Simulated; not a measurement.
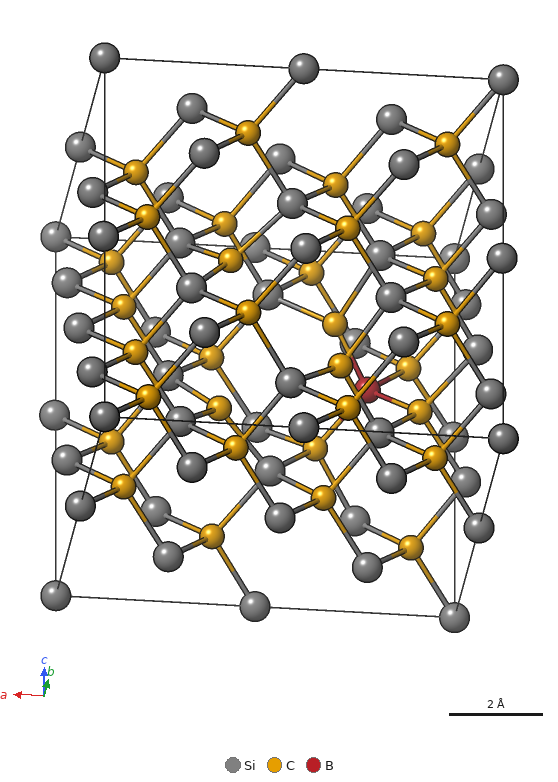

**Figure 1.** The starting structure (ball-and-stick view of the cell of the calculation, seen at an oblique angle). An atom can appear more than once, as a periodic image.

Nudged elastic band of Si$_{30}$C$_{32}$B (part 1 of 5)

System: Si$_{30}$C$_{32}$B (defect cell, 63 atoms in the cell).
Method: DFT, PBEsol, PAW, plane waves.

What the program printed:
```
Pseudopotentials: kind: paw
Functional definition: PBEsol
  exchange = pbesol_x
  correlation = pbesol_c
parallel-image band execution: 3 concurrent image workers
NEB image 0
Crystal: 63 atoms, lattice volume = 661.620 Å³
Basis set: ecut = 420 eV, 13037 PW (Γ), exchange–correlation on 120×120×120 points (8 copies of the dense FFT grid, shifted against one another)
Bands: 189, of which v1, the nominal top of the filled ones, is band 126 counted from 1 (125 counted from 0)
Symmetry: 1 space group operations
k-points: 1
Non-local potential: Si, projectors of the file, l = 0: 2, l = 1: 2, l = 2: 2
Non-local potential: C, projectors of the file, l = 0: 2, l = 1: 2, l = 2: 1
Non-local potential: B, projectors of the file, l = 0: 2, l = 1: 2, l = 2: 1
PAW form: soft (Blöchl's): semilocal exchange-correlation on the pseudo side does not see the compensation charge
PAW frozen core: Si, regenerated for the run's functional, and the local potential with it (the file was generated under x = pbe(κ = 0.804, μ = 0.2195149727645171), c = pbe(β = 0.06672455060314922))
PAW frozen core: C, regenerated for the run's functional, and the local potential with it (the file was generated under x = pbe(κ = 0.804, μ = 0.2195149727645171), c = pbe(β = 0.06672455060314922))
PAW frozen core: B, regenerated for the run's functional, and the local potential with it (the file was generated under x = pbe(κ = 0.804, μ = 0.2195149727645171), c = pbe(β = 0.06672455060314922))
PAW one-centre angular grid: Si, 110 points (default); XC on 64 Gauss nodes
PAW one-centre angular grid: C, 110 points (default); XC on 64 Gauss nodes
PAW one-centre angular grid: B, 110 points (default); XC on 64 Gauss nodes
Initial density: superposition of atomic densities (chi_scale 0.1, normalization cell)
Starting moments: Σ|m| = 1 μB on 8 of 63 sites
Initial wavefunctions: pseudopotential atomic-orbital guess
Functional: x = pbesol(κ = 0.804, μ = 0.12345679012345678), c = pbesol(β = 0.046)
SCF iter   1: F=—  HF=-26748.393091 eV  |F-HF|=—  |Δ(HF+E_count)|=         —  Δρ=7.16e-2 (↑7.14e-2 ↓7.16e-2)  dr2=1.63e2  dr2_m=1.98e-1  M=0.995 μB ∫|m|=1.097 μB  β_m=0.30  ethr=3.10e-3  ⟨swp⟩=6.0  Hψ=1674  notcnv=0  defer=55
preconditioner: auto → Resta (q_TF=auto, 2.321 Å⁻¹)  ε∞=4.3  [insulator: Δε(μ)=0.118 eV  Ē_g=12.568 eV  σ=0.010 eV  W_gap=0.99  n_scr=146 (ndim 8)  ℏωp=22.9 eV  f_vac=0.000  D(μ)=0.54/eV (n_scr^D=0)  ε∞_Penn≈4.3]
spin=Collinear: Resta preconditioning applied to the charge; magnetization (m = ρ↑ − ρ↓) channel mixes plain (no charge-response kernel on spin).
SCF iter   2: F=—  HF=-26713.736573 eV  |F-HF|=—  |Δ(HF+E_count)|=    3.47e1  Δρ=4.03e-2 (↑3.99e-2 ↓4.03e-2)  dr2=4.95e1  dr2_m=1.33e-1  M=1.000 μB ∫|m|=1.120 μB  β_m=0.30  ethr=3.10e-3  ⟨swp⟩=3.0  Hψ=700  notcnv=0  defer=116
SCF iter   3: F=—  HF=-26699.307953 eV  |F-HF|=—  |Δ(HF+E_count)|=    1.44e1  Δρ=1.42e-2 (↑1.38e-2 ↓1.42e-2)  dr2=3.07e0  dr2_m=5.72e-2  M=1.000 μB ∫|m|=1.121 μB  β_m=0.30  ethr=3.10e-3  ⟨swp⟩=3.0  Hψ=535  notcnv=0  defer=116
SCF iter   4: F=—  HF=-26698.621252 eV  |F-HF|=—  |Δ(HF+E_count)|=   6.87e-1  Δρ=5.47e-3 (↑5.43e-3 ↓5.47e-3)  dr2=4.78e-1  dr2_m=3.25e-2  M=1.000 μB ∫|m|=1.109 μB  β_m=0.30  ethr=1.22e-3  ⟨swp⟩=2.0  Hψ=454  notcnv=0  defer=116
SCF iter   5: F=—  HF=-26698.582382 eV  |F-HF|=—  |Δ(HF+E_count)|=   3.89e-2  Δρ=2.28e-3 (↑2.28e-3 ↓2.18e-3)  dr2=3.83e-2  dr2_m=2.03e-2  M=1.000 μB ∫|m|=1.111 μB  β_m=0.30  ethr=1.90e-4  ⟨swp⟩=3.0  Hψ=509  notcnv=0  defer=116
SCF iter   6: F=—  HF=-26698.596361 eV  |F-HF|=—  |Δ(HF+E_count)|=   1.40e-2  Δρ=1.64e-3 (↑1.64e-3 ↓1.57e-3)  dr2=8.74e-3  dr2_m=1.23e-2  M=1.000 μB ∫|m|=1.111 μB  β_m=0.30  ethr=1.53e-5  ⟨swp⟩=2.5  Hψ=476  notcnv=0  defer=116
SCF iter   7: F=—  HF=-26698.604486 eV  |F-HF|=—  |Δ(HF+E_count)|=   8.12e-3  Δρ=1.17e-3 (↑1.17e-3 ↓1.10e-3)  dr2=1.28e-3  dr2_m=7.29e-3  M=1.000 μB ∫|m|=1.109 μB  β_m=0.30  ethr=3.48e-6  ⟨swp⟩=2.5  Hψ=500  notcnv=0  defer=116
Mixer restart at iter 7: flushing history
spin-set hold released at iteration 7 (site moments contracting): the magnetisation degrees of freedom join the quasi-Newton model from the next iteration; the mixer history was flushed
SCF iter   8: F=—  HF=-26698.612363 eV  |F-HF|=—  |Δ(HF+E_count)|=   7.88e-3  Δρ=8.85e-4 (↑8.85e-4 ↓8.61e-4)  dr2=8.10e-4  dr2_m=4.32e-3  M=1.000 μB ∫|m|=1.109 μB  β_m=0.65  ethr=5.09e-7  ⟨swp⟩=2.5  Hψ=594  notcnv=0  defer=116
SCF iter   9: F=—  HF=-26698.618413 eV  |F-HF|=—  |Δ(HF+E_count)|=   6.05e-3  Δρ=1.21e-4 (↑1.21e-4 ↓1.07e-4)  dr2=4.98e-4  dr2_m=2.48e-5  M=1.000 μB ∫|m|=1.107 μB  β_m=0.62  ethr=3.23e-7  ⟨swp⟩=3.0  Hψ=637  notcnv=0  defer=116
SCF iter  10: F=—  HF=-26698.619358 eV  |F-HF|=—  |Δ(HF+E_count)|=   9.45e-4  Δρ=7.35e-5 (↑7.35e-5 ↓5.78e-5)  dr2=1.70e-4  dr2_m=8.47e-6  M=1.000 μB ∫|m|=1.106 μB  β_m=0.63  ethr=1.98e-7  ⟨swp⟩=2.0  Hψ=458  notcnv=0  defer=116
SCF iter  11: F=—  HF=-26698.619354 eV  |F-HF|=—  |Δ(HF+E_count)|=   3.65e-6  Δρ=3.34e-5 (↑3.34e-5 ↓2.55e-5)  dr2=3.06e-5  dr2_m=2.38e-6  M=1.000 μB ∫|m|=1.105 μB  β_m=0.65  ethr=6.76e-8  ⟨swp⟩=2.0  Hψ=366  notcnv=0  defer=116
SCF iter  12: F=—  HF=-26698.618451 eV  |F-HF|=—  |Δ(HF+E_count)|=   9.04e-4  Δρ=1.62e-5 (↑1.04e-5 ↓1.62e-5)  dr2=7.31e-6  dr2_m=4.21e-7  M=1.000 μB ∫|m|=1.104 μB  β_m=0.60  ethr=1.22e-8  ⟨swp⟩=2.0  Hψ=523  notcnv=0  defer=116
SCF iter  13: F=—  HF=-26698.618451 eV  |F-HF|=—  |Δ(HF+E_count)|=   6.86e-8  Δρ=5.34e-6 (↑4.49e-6 ↓5.34e-6)  dr2=2.76e-7  dr2_m=9.54e-8  M=1.000 μB ∫|m|=1.104 μB  β_m=0.78  ethr=2.91e-9  ⟨swp⟩=2.0  Hψ=462  notcnv=0  defer=116
iter 14 did not close the SCF: its close was put off for a magnetic moment that had not settled (scf_convergence_deferred on its scf_iter line)
SCF iter  14: F=-26698.618451 eV  HF=-26698.618451 eV  |F-HF|=2.44e-8  |Δ(HF+E_count)|=   2.75e-7  Δρ=2.22e-6 (↑2.00e-6 ↓2.22e-6)  dr2=4.43e-8  dr2_m=1.97e-8  M=1.000 μB ∫|m|=1.104 μB  β_m=0.89  ethr=3.98e-11  ⟨swp⟩=4.0  Hψ=1103  notcnv=0
iter 15 did not close the SCF: its close was put off for a magnetic moment that had not settled (scf_convergence_deferred on its scf_iter line)
SCF iter  15: F=-26698.618451 eV  HF=-26698.618451 eV  |F-HF|=1.32e-8  |Δ(HF+E_count)|=   5.72e-8  Δρ=1.00e-6 (↑1.00e-6 ↓8.11e-7)  dr2=1.98e-8  dr2_m=2.58e-9  M=1.000 μB ∫|m|=1.104 μB  β_m=0.81  ethr=1.76e-11  ⟨swp⟩=1.5  Hψ=903  notcnv=0
iter 16 did not close the SCF: its close was put off for a magnetic moment that had not settled (scf_convergence_deferred on its scf_iter line)
SCF iter  16: F=-26698.618451 eV  HF=-26698.618451 eV  |F-HF|=7.24e-10  |Δ(HF+E_count)|=  9.71e-10  Δρ=4.01e-7 (↑4.01e-7 ↓3.83e-7)  dr2=5.16e-10  dr2_m=8.25e-10  M=1.000 μB ∫|m|=1.104 μB  β_m=0.90  ethr=7.90e-12  ⟨swp⟩=1.0  Hψ=877  notcnv=0
SCF iter  17: F=-26698.618451 eV  HF=-26698.618451 eV  |F-HF|=3.75e-10  |Δ(HF+E_count)|=   1.90e-9  Δρ=1.88e-7 (↑1.53e-7 ↓1.88e-7)  dr2=5.88e-10  dr2_m=1.12e-10  M=1.000 μB ∫|m|=1.104 μB  ethr=1.00e-12  ⟨swp⟩=1.0  Hψ=894  notcnv=0
NSCF: frozen V_eff on 1 k-points
NEB image 6
preconditioner: auto → Resta (q_TF=auto, 2.321 Å⁻¹)  ε∞=4.4  [insulator: Δε(μ)=0.089 eV  Ē_g=12.445 eV  σ=0.010 eV  W_gap=0.98  n_scr=146 (ndim 8)  ℏωp=22.9 eV  f_vac=0.000  D(μ)=2.38/eV (n_scr^D=6)  ε∞_Penn≈4.4]
spin=Collinear: Resta preconditioning applied to the charge; magnetization (m = ρ↑ − ρ↓) channel mixes plain (no charge-response kernel on spin).
Mixer restart at iter 9: flushing history
spin-set hold released at iteration 9 (site moments contracting): the magnetisation degrees of freedom join the quasi-Newton model from the next iteration; the mixer history was flushed
NSCF: frozen V_eff on 1 k-points
NEB end point (image 0): max|allowed force component| = 2.199e-2 eV/Å (the criterion of neb.relax_end_points is 1.200e-2)
NEB end point (image 6): max|allowed force component| = 2.331e0 eV/Å (the criterion of neb.relax_end_points is 1.200e-2)
NEB image 0, for its relaxation
Initial density: handed on by an earlier stage of this run
Starting moments: Σ|m| = 1 μB on 8 of 63 sites; this step starts from the density that it was given
Initial wavefunctions: those handed on with the density
preconditioner: auto → Resta (q_TF=auto, 2.321 Å⁻¹)  ε∞=4.8  [insulator: Δε(μ)=0.772 eV  Ē_g=11.700 eV  σ=0.010 eV  W_gap=1.00  n_scr=146 (ndim 8)  ℏωp=22.9 eV  f_vac=0.000  D(μ)=0.00/eV (n_scr^D=0)  ε∞_Penn≈4.8]
spin=Collinear: Resta preconditioning applied to the charge; magnetization (m = ρ↑ − ρ↓) channel mixes plain (no charge-response kernel on spin).
NEB image 0, for its relaxation
preconditioner: auto → Resta (q_TF=auto, 2.321 Å⁻¹)  ε∞=4.8  [insulator: Δε(μ)=0.771 eV  Ē_g=11.700 eV  σ=0.010 eV  W_gap=1.00  n_scr=146 (ndim 8)  ℏωp=22.9 eV  f_vac=0.000  D(μ)=0.00/eV (n_scr^D=0)  ε∞_Penn≈4.8]
spin=Collinear: Resta preconditioning applied to the charge; magnetization (m = ρ↑ − ρ↓) channel mixes plain (no charge-response kernel on spin).
NEB image 0, for its relaxation
spin=Collinear: Resta preconditioning applied to the charge; magnetization (m = ρ↑ − ρ↓) channel mixes plain (no charge-response kernel on spin).
NEB image 0
spin=Collinear: Resta preconditioning applied to the charge; magnetization (m = ρ↑ − ρ↓) channel mixes plain (no charge-response kernel on spin).
NSCF: frozen V_eff on 1 k-points
NEB end point (image 0): relaxed in 12 SCF iterations, 0.000146 eV lower, largest move of an atom 0.004 Å; moment 1.000 (absolute 1.106) to 1.000 (absolute 1.105) μB; not tested for a saddle point
NEB image 6, for its relaxation
preconditioner: auto → Resta (q_TF=auto, 2.321 Å⁻¹)  ε∞=4.9  [insulator: Δε(μ)=0.325 eV  Ē_g=11.578 eV  σ=0.010 eV  W_gap=1.00  n_scr=146 (ndim 8)  ℏωp=22.9 eV  f_vac=0.000  D(μ)=0.00/eV (n_scr^D=0)  ε∞_Penn≈4.9]
spin=Collinear: Resta preconditioning applied to the charge; magnetization (m = ρ↑ − ρ↓) channel mixes plain (no charge-response kernel on spin).
the starting moments were not kept: 1 of 8 ended reversed and 3 kept their direction, counting a site from 0.1 of the cell's largest site moment. The largest reversed, site 31 (counted from 0, in the order of the report's site_moments_mub), started with +0.125 μB and closes at -4.9e-2 μB in its sphere.
NEB image 6, for its relaxation
preconditioner: auto → Resta (q_TF=auto, 2.321 Å⁻¹)  ε∞=4.9  [insulator: Δε(μ)=0.537 eV  Ē_g=11.653 eV  σ=0.010 eV  W_gap=1.00  n_scr=146 (ndim 8)  ℏωp=22.9 eV  f_vac=0.000  D(μ)=0.00/eV (n_scr^D=0)  ε∞_Penn≈4.9]
spin=Collinear: Resta preconditioning applied to the charge; magnetization (m = ρ↑ − ρ↓) channel mixes plain (no charge-response kernel on spin).
the starting moments were not kept: 1 of 8 ended reversed and 3 kept their direction, counting a site from 0.1 of the cell's largest site moment. The largest reversed, site 31 (counted from 0, in the order of the report's site_moments_mub), started with +0.125 μB and closes at -6.1e-2 μB in its sphere.
NEB image 6, for its relaxation
preconditioner: auto → Resta (q_TF=auto, 2.321 Å⁻¹)  ε∞=4.8  [insulator: Δε(μ)=0.385 eV  Ē_g=11.676 eV  σ=0.010 eV  W_gap=1.00  n_scr=146 (ndim 8)  ℏωp=22.9 eV  f_vac=0.000  D(μ)=0.00/eV (n_scr^D=0)  ε∞_Penn≈4.8]
spin=Collinear: Resta preconditioning applied to the charge; magnetization (m = ρ↑ − ρ↓) channel mixes plain (no charge-response kernel on spin).
the starting moments were not kept: 1 of 8 ended reversed and 3 kept their direction, counting a site from 0.1 of the cell's largest site moment. The largest reversed, site 31 (counted from 0, in the order of the report's site_moments_mub), started with +0.125 μB and closes at -4.0e-2 μB in its sphere.
NEB image 6, for its relaxation
preconditioner: auto → Resta (q_TF=auto, 2.321 Å⁻¹)  ε∞=4.8  [insulator: Δε(μ)=0.246 eV  Ē_g=11.685 eV  σ=0.010 eV  W_gap=1.00  n_scr=146 (ndim 8)  ℏωp=22.9 eV  f_vac=0.000  D(μ)=0.00/eV (n_scr^D=0)  ε∞_Penn≈4.8]
spin=Collinear: Resta preconditioning applied to the charge; magnetization (m = ρ↑ − ρ↓) channel mixes plain (no charge-response kernel on spin).
NEB image 6, for its relaxation
preconditioner: auto → Resta (q_TF=auto, 2.321 Å⁻¹)  ε∞=4.8  [insulator: Δε(μ)=0.175 eV  Ē_g=11.697 eV  σ=0.010 eV  W_gap=1.00  n_scr=146 (ndim 8)  ℏωp=22.9 eV  f_vac=0.000  D(μ)=0.03/eV (n_scr^D=0)  ε∞_Penn≈4.8]
spin=Collinear: Resta preconditioning applied to the charge; magnetization (m = ρ↑ − ρ↓) channel mixes plain (no charge-response kernel on spin).
the starting moments were not kept: 2 of 8 ended reversed and 3 kept their direction, counting a site from 0.1 of the cell's largest site moment. The largest reversed, site 46 (counted from 0, in the order of the report's site_moments_mub), started with +0.125 μB and closes at -2.4e-2 μB in its sphere.
NEB image 6, for its relaxation
preconditioner: auto → Resta (q_TF=auto, 2.321 Å⁻¹)  ε∞=4.8  [insulator: Δε(μ)=0.100 eV  Ē_g=11.702 eV  σ=0.010 eV  W_gap=0.99  n_scr=146 (ndim 8)  ℏωp=22.9 eV  f_vac=0.000  D(μ)=1.36/eV (n_scr^D=0)  ε∞_Penn≈4.8]
spin=Collinear: Resta preconditioning applied to the charge; magnetization (m = ρ↑ − ρ↓) channel mixes plain (no charge-response kernel on spin).
NEB image 6, for its relaxation
preconditioner: auto → Resta (q_TF=auto, 2.321 Å⁻¹)  ε∞=4.8  [insulator: Δε(μ)=0.171 eV  Ē_g=11.696 eV  σ=0.010 eV  W_gap=1.00  n_scr=146 (ndim 8)  ℏωp=22.9 eV  f_vac=0.000  D(μ)=0.04/eV (n_scr^D=0)  ε∞_Penn≈4.8]
spin=Collinear: Resta preconditioning applied to the charge; magnetization (m = ρ↑ − ρ↓) channel mixes plain (no charge-response kernel on spin).
NEB image 6, for its relaxation
preconditioner: auto → Resta (q_TF=auto, 2.321 Å⁻¹)  ε∞=4.8  [insulator: Δε(μ)=0.179 eV  Ē_g=11.696 eV  σ=0.010 eV  W_gap=1.00  n_scr=146 (ndim 8)  ℏωp=22.9 eV  f_vac=0.000  D(μ)=0.03/eV (n_scr^D=0)  ε∞_Penn≈4.8]
spin=Collinear: Resta preconditioning applied to the charge; magnetization (m = ρ↑ − ρ↓) channel mixes plain (no charge-response kernel on spin).
NEB image 6, for its relaxation
preconditioner: auto → Resta (q_TF=auto, 2.321 Å⁻¹)  ε∞=4.8  [insulator: Δε(μ)=0.169 eV  Ē_g=11.696 eV  σ=0.010 eV  W_gap=1.00  n_scr=146 (ndim 8)  ℏωp=22.9 eV  f_vac=0.000  D(μ)=0.04/eV (n_scr^D=0)  ε∞_Penn≈4.8]
spin=Collinear: Resta preconditioning applied to the charge; magnetization (m = ρ↑ − ρ↓) channel mixes plain (no charge-response kernel on spin).
NEB image 6, for its relaxation
preconditioner: auto → Resta (q_TF=auto, 2.321 Å⁻¹)  ε∞=4.8  [insulator: Δε(μ)=0.168 eV  Ē_g=11.696 eV  σ=0.010 eV  W_gap=1.00  n_scr=146 (ndim 8)  ℏωp=22.9 eV  f_vac=0.000  D(μ)=0.05/eV (n_scr^D=0)  ε∞_Penn≈4.8]
spin=Collinear: Resta preconditioning applied to the charge; magnetization (m = ρ↑ − ρ↓) channel mixes plain (no charge-response kernel on spin).
NEB image 6, for its relaxation
preconditioner: auto → Resta (q_TF=auto, 2.321 Å⁻¹)  ε∞=4.8  [insulator: Δε(μ)=0.186 eV  Ē_g=11.696 eV  σ=0.010 eV  W_gap=1.00  n_scr=146 (ndim 8)  ℏωp=22.9 eV  f_vac=0.000  D(μ)=0.02/eV (n_scr^D=0)  ε∞_Penn≈4.8]
spin=Collinear: Resta preconditioning applied to the charge; magnetization (m = ρ↑ − ρ↓) channel mixes plain (no charge-response kernel on spin).
NEB image 6
preconditioner: auto → Resta (q_TF=auto, 2.321 Å⁻¹)  ε∞=4.8  [insulator: Δε(μ)=0.195 eV  Ē_g=11.695 eV  σ=0.010 eV  W_gap=1.00  n_scr=146 (ndim 8)  ℏωp=22.9 eV  f_vac=0.000  D(μ)=0.01/eV (n_scr^D=0)  ε∞_Penn≈4.8]
spin=Collinear: Resta preconditioning applied to the charge; magnetization (m = ρ↑ − ρ↓) channel mixes plain (no charge-response kernel on spin).
NSCF: frozen V_eff on 1 k-points
NEB end point (image 6): relaxed in 134 SCF iterations, 4.859278 eV lower, largest move of an atom 0.806 Å; moment 1.000 (absolute 1.340) to 1.000 (absolute 1.281) μB; not tested for a saddle point
NEB image 1
preconditioner: auto → Resta (q_TF=auto, 2.321 Å⁻¹)  ε∞=4.3  [insulator: Δε(μ)=0.121 eV  Ē_g=12.545 eV  σ=0.010 eV  W_gap=1.00  n_scr=146 (ndim 8)  ℏωp=22.9 eV  f_vac=0.000  D(μ)=0.46/eV (n_scr^D=0)  ε∞_Penn≈4.3]
spin=Collinear: Resta preconditioning applied to the charge; magnetization (m = ρ↑ − ρ↓) channel mixes plain (no charge-response kernel on spin).
Mixer restart at iter 7: flushing history
spin-set hold released at iteration 7 (site moments contracting): the magnetisation degrees of freedom join the quasi-Newton model from the next iteration; the mixer history was flushed
NEB image 2
preconditioner: auto → Resta (q_TF=auto, 2.321 Å⁻¹)  ε∞=4.3  [insulator: Δε(μ)=0.120 eV  Ē_g=12.515 eV  σ=0.010 eV  W_gap=1.00  n_scr=146 (ndim 8)  ℏωp=22.9 eV  f_vac=0.000  D(μ)=0.50/eV (n_scr^D=0)  ε∞_Penn≈4.3]
spin=Collinear: Resta preconditioning applied to the charge; magnetization (m = ρ↑ − ρ↓) channel mixes plain (no charge-response kernel on spin).
Mixer restart at iter 11: flushing history
spin-set hold released at iteration 11 (site moments contracting): the magnetisation degrees of freedom join the quasi-Newton model from the next iteration; the mixer history was flushed
at 6 of the mixer's solves, the last at iteration 69, it left a direction of its history that read negative out of its fit and stepped the other way along it
the starting moments were not kept: 2 of 8 ended reversed and 4 kept their direction, counting a site from 0.1 of the cell's largest site moment. The largest reversed, site 48 (counted from 0, in the order of the report's site_moments_mub), started with +0.125 μB and closes at -2.0e-1 μB in its sphere.
NEB image 3
preconditioner: auto → Resta (q_TF=auto, 2.321 Å⁻¹)  ε∞=4.3  [insulator: Δε(μ)=0.074 eV  Ē_g=12.502 eV  σ=0.010 eV  W_gap=0.95  n_scr=146 (ndim 8)  ℏωp=22.9 eV  f_vac=0.000  D(μ)=4.79/eV (n_scr^D=18)  ε∞_Penn≈4.3]
spin=Collinear: Resta preconditioning applied to the charge; magnetization (m = ρ↑ − ρ↓) channel mixes plain (no charge-response kernel on spin).
Mixer restart at iter 9: flushing history
spin-set hold released at iteration 9 (site moments contracting): the magnetisation degrees of freedom join the quasi-Newton model from the next iteration; the mixer history was flushed
the starting moments were not kept: 1 of 8 ended reversed and 6 kept their direction, counting a site from 0.1 of the cell's largest site moment. The largest reversed, site 31 (counted from 0, in the order of the report's site_moments_mub), started with +0.125 μB and closes at -3.1e-1 μB in its sphere.
```

Time and hardware: the PBEsol path search behind this (63 atoms in its input) needed 3.2 min of wall time on one NVIDIA H100 GPU, with 4 threads of AMD EPYC 7R13. Command: `dft run in.yaml --threads 4 --pin off --max-ram 42750MiB --runs-dir r --events-out ev --progress --plain --backend cuda --devices 0, --max-vram 37GiB`. The host was shared, and the program was a development build.
